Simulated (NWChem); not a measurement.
## CH3BCl2F2S: single-point calculation

- system: CH3BCl2F2S
- method: MP2/6-31+G*, RHF (NWChem 7.3.0)

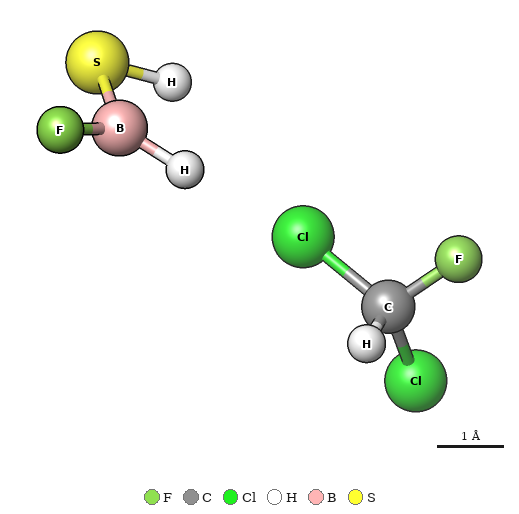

**Figure 1.** The input geometry (ball-and-stick view, seen at a tilt).

The input
```
start nw
title "CH3BCl2F2S energy"
memory stack 880 mb heap 220 mb global 1100 mb

geometry noautosym nocenter noautoz
  F       -0.600580       0.147240       1.238720
  C       -0.003580       0.114140       0.039020
  Cl       1.449920      -0.872060       0.135220
  Cl      -1.130380      -0.510460      -1.158780
  H        0.284620       1.121140      -0.254180
  F        6.373850       1.803260       1.244500
  B        5.342740       0.979880       1.325480
  S        5.679380      -0.777600       1.457960
  H        4.233920       1.422220       1.308330
  H        4.387840      -1.137440       1.507140
end

basis spherical bse
  F library 6-31+G*
  C library 6-31+G*
  Cl library 6-31+G*
  H library 6-31+G*
  B library 6-31+G*
  S library 6-31+G*
end

scf
  thresh 1e-08
  maxiter 80
  noprint "final vectors analysis"
end

mp2
  freeze core 19
  tight
end

task mp2 energy
```

Run as:
```bash
nwchem nw.nw > nw.out
```

The program's output
```
Northwest Computational Chemistry Package (NWChem) 7.3.0
             --------------------------------------------------------

           Job information
           ---------------

    nwchem branch   = 7.3.0
    use scalapack   = T
    input           = nw.nw
    prefix          = nw.
    data base       = ./nw.db
    status          = startup
    nproc           =        1

           Memory information
           ------------------

    heap     =     28835838 doubles =      220.0 Mbytes
    stack    =    115343355 doubles =      880.0 Mbytes
    global   =    144179200 doubles =     1100.0 Mbytes (distinct from heap & stack)
    total    =    288358393 doubles =     2200.0 Mbytes
    verify   = yes
    hardfail = no

           Directory information
           ---------------------

  0 permanent = .
  0 scratch   = .

                                NWChem Input Module
                                -------------------

                                 CH3BCl2F2S energy
                                 -----------------

 Scaling coordinates for geometry "geometry" by  1.889725989
 (inverse scale =  0.529177249)

                             Geometry "geometry" -> ""
                             -------------------------

 Output coordinates in angstroms (scale by  1.889725989 to convert to a.u.)

  No.       Tag          Charge          X              Y              Z
 ---- ---------------- ---------- -------------- -------------- --------------
    1 F                    9.0000    -0.60058000     0.14724000     1.23872000
    2 C                    6.0000    -0.00358000     0.11414000     0.03902000
    3 Cl                  17.0000     1.44992000    -0.87206000     0.13522000
    4 Cl                  17.0000    -1.13038000    -0.51046000    -1.15878000
    5 H                    1.0000     0.28462000     1.12114000    -0.25418000
    6 F                    9.0000     6.37385000     1.80326000     1.24450000
    7 B                    5.0000     5.34274000     0.97988000     1.32548000
    8 S                   16.0000     5.67938000    -0.77760000     1.45796000
    9 H                    1.0000     4.23392000     1.42222000     1.30833000
   10 H                    1.0000     4.38784000    -1.13744000     1.50714000

      Atomic Mass
      -----------

      F                 18.998400
      C                 12.000000
      Cl                34.968850
      H                  1.007825
      B                 11.009310
      S                 31.972070

 Effective nuclear repulsion energy (a.u.)     443.0167892304

            Nuclear Dipole moment (a.u.)
            ----------------------------
        X                 Y               Z
 ---------------- ---------------- ----------------
   347.4455682809   -21.5424605301    71.2400808449

            XYZ format geometry
            -------------------
    10
 geometry
 F                    -0.60058000     0.14724000     1.23872000
 C                    -0.00358000     0.11414000     0.03902000
 Cl                    1.44992000    -0.87206000     0.13522000
 Cl                   -1.13038000    -0.51046000    -1.15878000
 H                     0.28462000     1.12114000    -0.25418000
 F                     6.37385000     1.80326000     1.24450000
 B                     5.34274000     0.97988000     1.32548000
 S                     5.67938000    -0.77760000     1.45796000
 H                     4.23392000     1.42222000     1.30833000
 H                     4.38784000    -1.13744000     1.50714000

 ==============================================================================
                                internuclear distances
 ------------------------------------------------------------------------------
       center one      |      center two      | atomic units |  angstroms
 ------------------------------------------------------------------------------
    2 C                |   1 F                |     2.53307  |     1.34044
    3 Cl               |   2 C                |     3.32426  |     1.75912
    4 Cl               |   2 C                |     3.32427  |     1.75913
    5 H                |   2 C                |     2.05544  |     1.08769
    7 B                |   6 F                |     2.49823  |     1.32201
    8 S                |   7 B                |     3.39079  |     1.79433
    9 H                |   7 B                |     2.25618  |     1.19392
   10 H                |   8 S                |     2.53532  |     1.34163
 ------------------------------------------------------------------------------
                         number of included internuclear distances:          8
 ==============================================================================

 ==============================================================================
                                 internuclear angles
 ------------------------------------------------------------------------------
        center 1       |       center 2       |       center 3       |  degrees
 ------------------------------------------------------------------------------
    1 F                |   2 C                |   3 Cl               |   109.44
    1 F                |   2 C                |   4 Cl               |   109.44
    1 F                |   2 C                |   5 H                |   109.66
    3 Cl               |   2 C                |   4 Cl               |   111.56
    3 Cl               |   2 C                |   5 H                |   108.35
    4 Cl               |   2 C                |   5 H                |   108.35
    6 F                |   7 B                |   8 S                |   117.92
    6 F                |   7 B                |   9 H                |   119.52
    8 S                |   7 B                |   9 H                |   122.56
    7 B                |   8 S                |  10 H                |    94.86
 ------------------------------------------------------------------------------
                            number of included internuclear angles:         10
 ==============================================================================

                      Basis "ao basis" -> "" (spherical)
                      -----
  [basis functions not shown]

 Summary of "ao basis" -> "" (spherical)
 ------------------------------------------------------------------------------
       Tag                 Description            Shells   Functions and Types
 ---------------- ------------------------------  ------  ---------------------
 F                          6-31+G*                  8       18   4s3p1d
 C                          6-31+G*                  8       18   4s3p1d
 Cl                         6-31+G*                 10       22   5s4p1d
 H                          6-31+G*                  2        2   2s
 B                          6-31+G*                  8       18   4s3p1d
 S                          6-31+G*                 10       22   5s4p1d

                                 NWChem SCF Module
                                 -----------------

                                 CH3BCl2F2S energy

  ao basis        = "ao basis"
  functions       =   144
  atoms           =    10
  closed shells   =    41
  open shells     =     0
  charge          =   0.00
  wavefunction    = RHF
  input vectors   = atomic
  output vectors  = ./nw.movecs
  use symmetry    = F
  symmetry adapt  = F

 Summary of "ao basis" -> "ao basis" (spherical)
 ------------------------------------------------------------------------------
       Tag                 Description            Shells   Functions and Types
 ---------------- ------------------------------  ------  ---------------------
 F                          6-31+G*                  8       18   4s3p1d
 C                          6-31+G*                  8       18   4s3p1d
 Cl                         6-31+G*                 10       22   5s4p1d
 H                          6-31+G*                  2        2   2s
 B                          6-31+G*                  8       18   4s3p1d
 S                          6-31+G*                 10       22   5s4p1d

 Forming initial guess at       0.1s

      Superposition of Atomic Density Guess
      -------------------------------------

 Sum of atomic energies:       -1578.80333720

      Non-variational initial energy
      ------------------------------

 Total energy =   -1580.766749
 1-e energy   =   -3065.147858
 2-e energy   =    1041.364320
 HOMO         =      -0.349739
 LUMO         =       0.029594

 Starting SCF solution at       1.2s

 ----------------------------------------------
         Quadratically convergent ROHF

 Convergence threshold     :          1.000E-08
 Maximum no. of iterations :           80
 Final Fock-matrix accuracy:          1.000E-10
 ----------------------------------------------

              iter       energy          gnorm     gmax       time
             ----- ------------------- --------- --------- --------
                 1    -1579.5394051814  1.57D+00  2.32D-01      4.1
                 2    -1579.6951736447  3.88D-01  5.83D-02     10.2
                 3    -1579.7125275214  3.42D-02  4.64D-03     17.4
                 4    -1579.7126943798  1.13D-03  1.99D-04     26.9
                 5    -1579.7126945769  7.83D-07  1.05D-07     43.9
                 6    -1579.7126945769  8.34D-10  1.02D-10     59.5

       Final RHF  results
       ------------------

         Total SCF energy =  -1579.712694576897
      One-electron energy =  -3066.752226408358
      Two-electron energy =   1044.022742601082
 Nuclear repulsion energy =    443.016789230379

        Time for solution =     58.4s

             Final eigenvalues
             -----------------

              1
    1 -104.8611
    2 -104.8575
    3  -91.9521
    4  -26.3624
    5  -26.3232
    6  -11.4707
    7  -10.5998
    8  -10.5963
    9   -8.9717
   10   -8.0686
   11   -8.0650
   12   -8.0649
   13   -8.0648
   14   -8.0613
   15   -8.0613
   16   -7.6957
   17   -6.6539
   18   -6.6523
   19   -6.6509
   20   -1.6852
   21   -1.6318
   22   -1.2192
   23   -1.1322
   24   -1.0067
   25   -0.9304
   26   -0.7949
   27   -0.7938
   28   -0.7539
   29   -0.7383
   30   -0.7168
   31   -0.6883
   32   -0.6202
   33   -0.6179
   34   -0.5857
   35   -0.5646
   36   -0.5164
   37   -0.4931
   38   -0.4862
   39   -0.4722
   40   -0.4637
   41   -0.4088
   42    0.0546
   43    0.0607
   44    0.0661
   45    0.0778
   46    0.0873
   47    0.0941
   48    0.1130
   49    0.1152
   50    0.1189
   51    0.1256

 center of mass
 --------------
 x =   4.21575851 y =  -0.25709476 z =   0.86140002

 moments of inertia (a.u.)
 ------------------
        1044.838457576645        -574.235873653999       -1340.424696772951
        -574.235873653999        5775.114345080381        -181.831640379781
       -1340.424696772951        -181.831640379781        5655.126346359084

  Mulliken analysis of the total density
  --------------------------------------

    Atom       Charge   Shell Charges
 -----------   ------   -------------------------------------------------------
    1 F    9     9.24   2.00  0.94  3.29  1.05  2.01 -0.08  0.02  0.02
    2 C    6     6.16   2.00  0.66  1.79  0.64  0.78  0.09  0.09  0.11
    3 Cl  17    16.94   2.00  2.00  5.98  1.36  3.57  0.60  1.46 -0.06 -0.00  0.03
    4 Cl  17    16.92   2.00  2.00  5.98  1.37  3.57  0.60  1.44 -0.06  0.00  0.03
    5 H    1     0.73   0.53  0.20
    6 F    9     9.40   2.00  0.93  3.31  1.01  2.03  0.00  0.11  0.01
    7 B    5     4.58   2.00  0.56  1.26  0.29  0.28  0.05  0.04  0.12
    8 S   16    16.11   2.00  2.00  5.98  1.28  3.06  0.61  1.18 -0.06  0.00  0.06
    9 H    1     1.01   0.52  0.49
   10 H    1     0.90   0.49  0.41

       Multipole analysis of the density wrt the origin
       ------------------------------------------------

     L   x y z        total         open         nuclear
     -   - - -        -----         ----         -------
     0   0 0 0     -0.000000      0.000000     82.000000

     1   1 0 0     -0.584865      0.000000    347.445568
     1   0 1 0      0.319188      0.000000    -21.542461
     1   0 0 1     -0.259936      0.000000     71.240081

     2   2 0 0    -61.744406      0.000000   4008.201051
     2   1 1 0     -1.724818      0.000000    170.784757
     2   1 0 1     -1.264231      0.000000    965.144692
     2   0 2 0    -46.474386      0.000000    235.496826
     2   0 1 1     -0.676741      0.000000     64.753628
     2   0 0 2    -47.134713      0.000000    349.030814

                   NWChem MP2 Semi-direct Energy/Gradient Module
                   ---------------------------------------------

                                 CH3BCl2F2S energy

  Basis functions       =    144
  Molecular orbitals    =    144
  Frozen core           =     19
  Frozen virtuals       =      0
  Active alpha occupied =     22
  Active beta occupied  =     22
  Active alpha virtual  =    103
  Active beta virtual   =    103
  Use MO symmetry       = F
  Use skeleton AO sym   = F

  AO/Fock/Back tols     =   1.0D-11  1.0D-11  1.0D-11

 GA uses MA = F    GA memory limited = T

 Available:
  local mem=  1.26D+08
 global mem=  1.44D+08
 local disk=  0.00D+00
   1 passes of  22:        3145728                     100084                  66917399.
   1 passes of  22: M    126151133           G      144137728           F     123005405.

 Semi-direct pass number   1 of   1  for RHF alpha+beta  at       59.6s
 Done moints_semi at       69.2s
 Done maket at       69.9s
 Done multipass loop at       69.9s

          -------------------------------------------
          SCF energy               -1579.712694576897
          Correlation energy          -0.938259725529
          Singlet pairs               -0.564136015710
          Triplet pairs               -0.374123709819
          Total MP2 energy         -1580.650954302426
          -------------------------------------------

          ---------------------------------------------------
                    Spin Component Scaled (SCS) MP2
          Same spin pairs                     -0.249415806546
          Same spin scaling factor             0.333333333333
          Opposite spin pairs                 -0.688843918983
          Opposite spin scaling fact.          1.200000000000
          SCS-MP2 correlation energy          -0.909751304961
          Total SCS-MP2 energy             -1580.622445881858
          ---------------------------------------------------

 -----------------------
 Task  times  cpu:       69.9s     wall:       69.9s
 Total times  cpu:       69.9s     wall:       69.9s
```

Summary

- outcome: converged
- total energy: −1580.650954 hartree
- SCF energy: −1579.712695 hartree
- correlation energy: −0.938260 hartree
- basis functions: 144
- hardware: 1 thread of Intel Xeon (Sapphire Rapids), 16 GiB of memory available, shared host
- wall time: 71 s
- peak memory: 0.94 GiB
